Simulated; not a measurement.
**Molecular dynamics of C₃H₈OS (part 2 of 2)**

The same run, continued: C₃H₈OS, SMILES COCSC; RKS PBE-d3bj/def2-SVP. The geometry comes from this level: PBE0-D4/def2-TZVP.

Geometry of the input (Å):
```
C  -1.2903  1.1722  0.9346
O  -0.0300  1.1837  0.3097
C  0.8067  0.1484  0.7180
S  0.3293  -1.5041  0.1569
C  0.5735  -1.2805  -1.6108
H  -1.1902  1.2732  2.0238
H  -1.8356  0.2478  0.7156
H  -1.8477  2.0244  0.5472
H  1.7995  0.3801  0.3283
H  0.8582  0.0754  1.8128
H  0.2466  -2.1974  -2.1013
H  -0.0262  -0.4476  -1.9773
H  1.6265  -1.1104  -1.8427
```

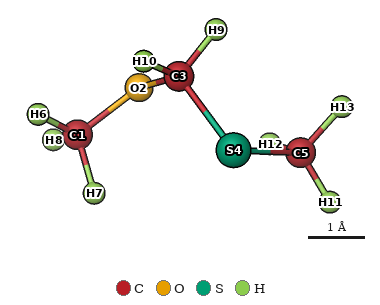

Fig. 1: The geometry at step 13 of the log (ball-and-stick view, seen at a tilt; atoms are numbered from 1 in the order of the input).

### Trajectory as extended XYZ, continued
```
13
Properties=species:S:1:pos:R:3:forces:R:3 step=6 time_fs=6.0 energy=-16104.55336 temperature=239.8
C    -1.2955    1.2190    0.9166   -1.0302  -0.5459   2.3253
O    -0.0537    1.1849    0.3071    0.6679  -0.2560   0.1283
C     0.7885    0.0966    0.7080    1.2839   2.2056   0.4771
S     0.3479   -1.5134    0.1710   -0.5404  -1.0699  -0.5284
C     0.5811   -1.2786   -1.6246   -1.0717   0.3387  -1.1291
H    -1.2369    1.2964    2.0981    0.2083   0.1422  -1.4251
H    -1.8292    0.2159    0.8117   -0.0733   0.8466  -0.4151
H    -1.8747    2.1315    0.5897    0.2711  -0.7989  -0.1451
H     1.7835    0.4653    0.3166   -0.3329  -0.6347  -0.0604
H     0.9857    0.0268    1.8292   -0.6421   0.1008  -0.5046
H     0.0544   -2.1178   -2.2298    1.1724   0.7379   0.9376
H     0.0522   -0.3439   -2.0097    0.3570  -0.5677   0.6742
H     1.6703   -1.1156   -1.8081   -0.2699  -0.4986  -0.3349
13
Properties=species:S:1:pos:R:3:forces:R:3 step=7 time_fs=7.0 energy=-16104.48128 temperature=190.9
C    -1.2996    1.2230    0.9146   -0.4777   0.3054   2.9043
O    -0.0564    1.1848    0.3067    0.6648  -0.2701   0.1561
C     0.7887    0.0931    0.7077    0.9285   2.1859   0.2644
S     0.3505   -1.5159    0.1730   -0.5561  -1.0949  -0.6467
C     0.5831   -1.2763   -1.6278   -1.7595   0.2136  -1.1698
H    -1.2344    1.3076    2.1266    0.1382   0.1082  -1.9408
H    -1.8207    0.2526    0.8187   -0.5369  -0.0303  -0.4969
H    -1.8790    2.1356    0.5880    0.3063  -0.7830  -0.1190
H     1.7691    0.4614    0.3139   -0.0252  -0.5343  -0.1770
H     0.9899    0.0203    1.8156   -0.6163   0.1202  -0.1760
H     0.0398   -2.1154   -2.2450    1.2923   0.9749   1.1100
H     0.0651   -0.3226   -2.0029    0.4138  -0.7673   0.7052
H     1.6584   -1.1322   -1.8099    0.2278  -0.4283  -0.4138
13
Properties=species:S:1:pos:R:3:forces:R:3 step=8 time_fs=8.0 energy=-16104.46444 temperature=180.4
C    -1.3041    1.2274    0.9149    0.2250   1.0996   3.1585
O    -0.0587    1.1845    0.3065    0.6521  -0.2804   0.1613
C     0.7898    0.0914    0.7076    0.4318   2.0751  -0.0178
S     0.3529   -1.5188    0.1748   -0.5601  -1.0964  -0.7522
C     0.5836   -1.2738   -1.6319   -2.0403   0.1574  -0.9248
H    -1.2306    1.3197    2.1366    0.0746   0.0786  -2.0962
H    -1.8173    0.2891    0.8211   -1.0398  -1.0151  -0.5634
H    -1.8804    2.1323    0.5852    0.2429  -0.5919  -0.1467
H     1.7545    0.4523    0.3095    0.3572  -0.3774  -0.3124
H     0.9882    0.0148    1.8004   -0.5378   0.1304   0.2543
H     0.0375   -2.1037   -2.2497    1.1947   0.9231   1.0645
H     0.0820   -0.3087   -1.9893    0.3559  -0.7479   0.6347
H     1.6487   -1.1529   -1.8157    0.6436  -0.3550  -0.4597
13
Properties=species:S:1:pos:R:3:forces:R:3 step=9 time_fs=9.0 energy=-16104.53377 temperature=228.8
C    -1.3085    1.2326    0.9178    0.7995   1.3890   3.1076
O    -0.0607    1.1840    0.3063    0.6377  -0.2926   0.1417
C     0.7911    0.0914    0.7074   -0.0667   1.9192  -0.2980
S     0.3552   -1.5220    0.1764   -0.5559  -1.0754  -0.8415
C     0.5825   -1.2712   -1.6368   -1.7173   0.1908  -0.4271
H    -1.2261    1.3326    2.1264    0.0238   0.0564  -1.9421
H    -1.8238    0.3157    0.8180   -1.3316  -1.6362  -0.5829
H    -1.8794    2.1233    0.5810    0.0958  -0.2524  -0.2273
H     1.7434    0.4397    0.3022    0.6968  -0.2104  -0.4166
H     0.9813    0.0107    1.7876   -0.4276   0.1358   0.6640
H     0.0467   -2.0831   -2.2442    0.8638   0.5744   0.7887
H     0.1023   -0.3020   -1.9697    0.1966  -0.5058   0.4745
H     1.6451   -1.1771   -1.8259    0.7852  -0.2928  -0.4410
13
Properties=species:S:1:pos:R:3:forces:R:3 step=10 time_fs=10.0 energy=-16104.67539 temperature=323.4
C    -1.3122    1.2389    0.9232    0.9489   0.8403   2.6179
O    -0.0622    1.1833    0.3062    0.6219  -0.3064   0.1012
C     0.7925    0.0930    0.7070   -0.3929   1.7651  -0.4808
S     0.3573   -1.5256    0.1778   -0.5473  -1.0343  -0.9121
C     0.5800   -1.2684   -1.6420   -0.7398   0.3476   0.2979
H    -1.2213    1.3461    2.0977   -0.0014   0.0531  -1.4191
H    -1.8431    0.3268    0.8094   -1.1771  -1.4909  -0.5054
H    -1.8776    2.1119    0.5745   -0.0894   0.1525  -0.3400
H     1.7389    0.4250    0.2908    0.8534  -0.0864  -0.4259
H     0.9704    0.0078    1.7811   -0.3150   0.1454   0.8939
H     0.0641   -2.0571   -2.2311    0.2917  -0.0843   0.2691
H     0.1244   -0.3001   -1.9455   -0.0355  -0.0726   0.2489
H     1.6491   -1.2040   -1.8403    0.5826  -0.2292  -0.3459
13
Properties=species:S:1:pos:R:3:forces:R:3 step=11 time_fs=11.0 energy=-16104.78599 temperature=396.0
C    -1.3151    1.2459    0.9306    0.6308  -0.2843   1.4712
O    -0.0633    1.1825    0.3062    0.5920  -0.3174   0.0513
C     0.7935    0.0959    0.7063   -0.4382   1.6288  -0.4935
S     0.3592   -1.5294    0.1789   -0.5351  -0.9740  -0.9622
C     0.5769   -1.2654   -1.6470    0.6374   0.6078   1.1466
H    -1.2166    1.3600    2.0554    0.0188   0.0890  -0.3909
H    -1.8737    0.3235    0.7959   -0.6292  -0.7209  -0.3108
H    -1.8765    2.1020    0.5649   -0.2314   0.4806  -0.4321
H     1.7425    0.4095    0.2753    0.7456  -0.0308  -0.3008
H     0.9565    0.0063    1.7833   -0.2201   0.1676   0.8321
H     0.0843   -2.0319   -2.2154   -0.4408  -0.9496  -0.4182
H     0.1462   -0.2989   -1.9189   -0.2818   0.4426   0.0025
H     1.6586   -1.2331   -1.8580    0.1520  -0.1396  -0.1951
13
Properties=species:S:1:pos:R:3:forces:R:3 step=12 time_fs=12.0 energy=-16104.76864 temperature=385.8
C    -1.3175    1.2527    0.9393    0.0338  -1.3706  -0.4010
O    -0.0641    1.1814    0.3062    0.5315  -0.3197   0.0059
C     0.7941    0.1002    0.7051   -0.2385   1.4860  -0.3362
S     0.3610   -1.5336    0.1796   -0.5169  -0.8926  -0.9897
C     0.5744   -1.2618   -1.6511    1.8620   0.7817   1.8103
H    -1.2117    1.3749    2.0094    0.0989   0.1870   1.1717
H    -1.9103    0.3134    0.7794    0.0334   0.1719  -0.0396
H    -1.8777    2.0966    0.5510   -0.2461   0.5957  -0.4329
H     1.7534    0.3937    0.2570    0.4149  -0.0228  -0.0616
H     0.9404    0.0064    1.7933   -0.1425   0.2027   0.4983
H     0.1003   -2.0157   -2.2038   -1.0710  -1.6405  -0.9916
H     0.1653   -0.2935   -1.8923   -0.4561   0.8360  -0.2051
H     1.6696   -1.2636   -1.8775   -0.3034  -0.0150  -0.0283
13
Properties=species:S:1:pos:R:3:forces:R:3 step=13 time_fs=13.0 energy=-16104.67172 temperature=324.3
C    -1.3199    1.2583    0.9476   -0.6038  -2.0164  -2.4622
O    -0.0646    1.1802    0.3062    0.4349  -0.3073  -0.0290
C     0.7946    0.1056    0.7037    0.0623   1.3002  -0.0795
S     0.3626   -1.5380    0.1801   -0.4900  -0.7889  -0.9932
C     0.5733   -1.2577   -1.6537    2.3741   0.5744   1.9016
H    -1.2058    1.3915    1.9746    0.2013   0.3238   2.7614
H    -1.9466    0.3049    0.7626    0.5872   0.8341   0.2395
H    -1.8813    2.0970    0.5331   -0.1106   0.4707  -0.3029
H     1.7681    0.3777    0.2381   -0.0056  -0.0176   0.2219
H     0.9230    0.0085    1.8082   -0.0687   0.2415   0.0311
H     0.1061   -2.0153   -2.2016   -1.2669  -1.6417  -1.0775
H     0.1801   -0.2800   -1.8677   -0.4857   0.8974  -0.3305
H     1.6777   -1.2942   -1.8974   -0.6286   0.1297   0.1195
13
Properties=species:S:1:pos:R:3:forces:R:3 step=14 time_fs=14.0 energy=-16104.63514 temperature=299.9
C    -1.3228    1.2624    0.9539   -1.0221  -2.0968  -3.4875
O    -0.0648    1.1788    0.3062    0.3108  -0.2769  -0.0589
C     0.7951    0.1121    0.7022    0.3168   1.0554   0.1875
S     0.3641   -1.5427    0.1803   -0.4539  -0.6659  -0.9767
C     0.5741   -1.2531   -1.6548    2.0565  -0.0081   1.3963
H    -1.1980    1.4111    1.9662    0.1980   0.3659   3.2530
H    -1.9772    0.3044    0.7480    0.9499   1.1705   0.4688
H    -1.8859    2.1019    0.5122    0.1140   0.2064  -0.0722
H     1.7829    0.3615    0.2213   -0.3779   0.0182   0.4735
H     0.9049    0.0128    1.8233    0.0115   0.2715  -0.4075
H     0.0997   -2.0306   -2.2098   -0.9786  -0.8802  -0.6271
H     0.1902   -0.2580   -1.8463   -0.3659   0.5711  -0.3752
H     1.6798   -1.3235   -1.9161   -0.7590   0.2690   0.2261
13
Properties=species:S:1:pos:R:3:forces:R:3 step=15 time_fs=15.0 energy=-16104.68299 temperature=327.8
C    -1.3265    1.2648    0.9575   -1.0438  -1.6490  -2.8821
O    -0.0648    1.1772    0.3062    0.1684  -0.2263  -0.0898
C     0.7959    0.1195    0.7008    0.4355   0.7604   0.4026
S     0.3654   -1.5475    0.1802   -0.4101  -0.5309  -0.9485
C     0.5766   -1.2484   -1.6548    1.2478  -0.6071   0.6890
H    -1.1883    1.4344    1.9889    0.0038   0.1932   2.1665
H    -1.9988    0.3151    0.7380    1.1100   1.1981   0.6155
H    -1.8894    2.1087    0.4907    0.3362  -0.0605   0.1852
H     1.7940    0.3455    0.2090   -0.6131   0.0934   0.6413
H     0.8869    0.0198    1.8346    0.0992   0.2829  -0.7062
H     0.0840   -2.0543   -2.2239   -0.4826   0.1609   0.0208
H     0.1968   -0.2305   -1.8284   -0.1619   0.0056  -0.3738
H     1.6746   -1.3503   -1.9326   -0.6894   0.3790   0.2795
13
Properties=species:S:1:pos:R:3:forces:R:3 step=16 time_fs=16.0 energy=-16104.70081 temperature=338.7
C    -1.3310    1.2658    0.9587   -0.7028  -0.8681  -1.4841
O    -0.0648    1.1755    0.3061    0.0110  -0.1545  -0.1214
C     0.7970    0.1274    0.6998    0.3846   0.4364   0.5400
S     0.3666   -1.5525    0.1798   -0.3605  -0.3909  -0.9152
C     0.5801   -1.2443   -1.6542    0.3178  -0.9669   0.1425
H    -1.1786    1.4594    2.0324   -0.2791  -0.1112   0.4168
H    -2.0097    0.3372    0.7338    1.0592   0.9358   0.6674
H    -1.8897    2.1150    0.4709    0.4908  -0.2390   0.4035
H     1.7992    0.3304    0.2029   -0.6703   0.2001   0.7002
H     0.8699    0.0295    1.8390    0.1894   0.2698  -0.8140
H     0.0636   -2.0764   -2.2379   -0.0426   1.0163   0.5503
H     0.2018   -0.2029   -1.8141    0.0424  -0.5712  -0.3607
H     1.6628   -1.3735   -1.9465   -0.4399   0.4436   0.2748
13
Properties=species:S:1:pos:R:3:forces:R:3 step=17 time_fs=17.0 energy=-16104.64089 temperature=299.4
C    -1.3361    1.2661    0.9587   -0.0933   0.0575  -0.2212
O    -0.0647    1.1737    0.3060   -0.1553  -0.0644  -0.1554
C     0.7984    0.1357    0.6992    0.1621   0.1067   0.5934
S     0.3677   -1.5577    0.1792   -0.3055  -0.2499  -0.8781
C     0.5838   -1.2409   -1.6535   -0.5328  -1.0877  -0.1253
H    -1.1716    1.4834    2.0798   -0.5077  -0.3906  -1.0215
H    -2.0105    0.3684    0.7360    0.7723   0.3779   0.6173
H    -1.8853    2.1189    0.4550    0.5474  -0.2930   0.5433
H     1.7980    0.3172    0.2035   -0.5399   0.3235   0.6431
H     0.8547    0.0417    1.8357    0.2751   0.2293  -0.7175
H     0.0428   -2.0889   -2.2466    0.2436   1.5240   0.8565
H     0.2073   -0.1809   -1.8033    0.1903  -0.9899  -0.3517
H     1.6468   -1.3924   -1.9577   -0.0563   0.4565   0.2171
13
Properties=species:S:1:pos:R:3:forces:R:3 step=18 time_fs=18.0 energy=-16104.55343 temperature=240.6
C    -1.3413    1.2665    0.9586    0.7332   1.0335   0.6630
O    -0.0647    1.1719    0.3057   -0.3168   0.0363  -0.1974
C     0.8000    0.1441    0.6991   -0.2084  -0.2069   0.5615
S     0.3687   -1.5629    0.1782   -0.2452  -0.1082  -0.8342
C     0.5871   -1.2385   -1.6529   -1.1829  -1.0675  -0.1459
H    -1.1694    1.5036    2.1175   -0.6312  -0.5752  -1.8800
H    -2.0039    0.4031    0.7441    0.2452  -0.4512   0.4669
H    -1.8757    2.1201    0.4443    0.4984  -0.2203   0.5851
H     1.7917    0.3071    0.2102   -0.2393   0.4474   0.4790
H     0.8421    0.0562    1.8256    0.3484   0.1619  -0.4267
H     0.0244   -2.0867   -2.2470    0.3697   1.6948   0.9489
H     0.2146   -0.1683   -1.7958    0.2581  -1.1703  -0.3488
H     1.6302   -1.4069   -1.9669    0.3709   0.4256   0.1284
13
Properties=species:S:1:pos:R:3:forces:R:3 step=19 time_fs=19.0 energy=-16104.49861 temperature=204.0
C    -1.3459    1.2677    0.9590    1.6391   1.8926   1.2238
O    -0.0649    1.1700    0.3053   -0.4574   0.1387  -0.2494
C     0.8014    0.1523    0.6994   -0.6600  -0.4867   0.4484
S     0.3697   -1.5681    0.1771   -0.1805   0.0367  -0.7797
C     0.5895   -1.2368   -1.6525   -1.4914  -0.9864   0.0150
H    -1.1732    1.5184    2.1372   -0.6549  -0.6613  -2.2446
H    -1.9949    0.4335    0.7567   -0.4001  -1.3678   0.2580
H    -1.8613    2.1192    0.4392    0.3516  -0.0409   0.5255
H     1.7831    0.3013    0.2216    0.1695   0.5541   0.2413
H     0.8329    0.0722    1.8113    0.4009   0.0733   0.0138
H     0.0095   -2.0683   -2.2384    0.3373   1.5602   0.8480
H     0.2243   -0.1668   -1.7916    0.2413  -1.0858  -0.3486
H     1.6173   -1.4174   -1.9748    0.7045   0.3734   0.0488
13
Properties=species:S:1:pos:R:3:forces:R:3 step=20 time_fs=20.0 energy=-16104.52229 temperature=221.0
C    -1.3492    1.2705    0.9604    2.2793   2.2559   1.4421
O    -0.0654    1.1683    0.3048   -0.5624   0.2353  -0.3055
C     0.8022    0.1602    0.7001   -1.0631  -0.7188   0.2816
S     0.3705   -1.5733    0.1756   -0.1136   0.1882  -0.7136
C     0.5907   -1.2360   -1.6520   -1.3086  -0.8733   0.3146
H    -1.1834    1.5268    2.1354   -0.5875  -0.6546  -2.2062
H    -1.9898    0.4509    0.7718   -0.8435  -1.9486   0.0886
H    -1.8435    2.1178    0.4391    0.1299   0.2036   0.3781
H     1.7761    0.3008    0.2352    0.5600   0.6241  -0.0029
H     0.8275    0.0889    1.7972    0.4267  -0.0238   0.5004
H    -0.0022   -2.0350   -2.2217    0.1252   1.1216   0.5508
H     0.2364   -0.1758   -1.7909    0.1466  -0.7363  -0.3480
H     1.6110   -1.4243   -1.9823    0.8111   0.3266   0.0201
```

### Results in brief

- outcome: finished
- mean temperature over the second half: 306 K
- trajectory: 20 steps, 20 fs
- ensemble: nve
- temperature in the input: 500 K
- time step: 1 fs
- potential energy (last step): −16104.5223 eV
- mean-field energy (last step): −16104.2579 eV
- dispersion energy (last step): −0.2644 eV
- SCF solution under orbital rotations (last step): stable
- largest force (length of the vector) (last step): 3.516 eV/Å
- dipole moment (last step): 0.86 D
- hardware: 4 threads of Arm Neoverse V1, 23 GiB of memory available, shared host
- wall time: 24 s (CPU time 90 s)
- peak memory: 0.16 GiB

### Notes

So short a trajectory is not equilibrated.
